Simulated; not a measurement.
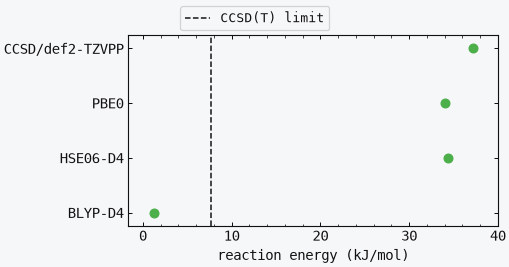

Electronic reaction energy of KLi ([Li][K]) + H₂O (O) → KHO ([OH][K]) + LiH ([LiH]) (SMILES in brackets) at several levels (functionals in def2-TZVPP unless a basis is named), isolated molecules at PBE0-D4 triple-zeta geometries, minima by their frequencies, no zero-point or thermal terms. The line is frozen-core CCSD(T) at the basis limit (MP2 extrapolated from triple and quadruple zeta, plus CCSD(T) less MP2 in a smaller set). No dispersion term is added to PBE0. The distance of CCSD/def2-TZVPP to the limit includes basis error. The limit lies 28.2 kJ/mol from CCSD(T)/def2-TZVPP, so the line itself is uncertain by a part of that.

### What range do the values span, the line included?

From 1.2 kJ/mol (BLYP-D4) to 37.2 kJ/mol (CCSD/def2-TZVPP).

### What do zero-point energy and temperature add?

Zero-point change −18.6 kJ/mol; at 298.15 K and 1 bar the CCSD(T) limit plus thermal terms gives an enthalpy of reaction of −11.1 and a free energy of −7.4 kJ/mol (harmonic PBE0-D4 modes, ideal gas).

Known limits of this run: no scalar relativity up to krypton; outer-core shells are correlated without core-valence functions, which makes the correlated values less sure.
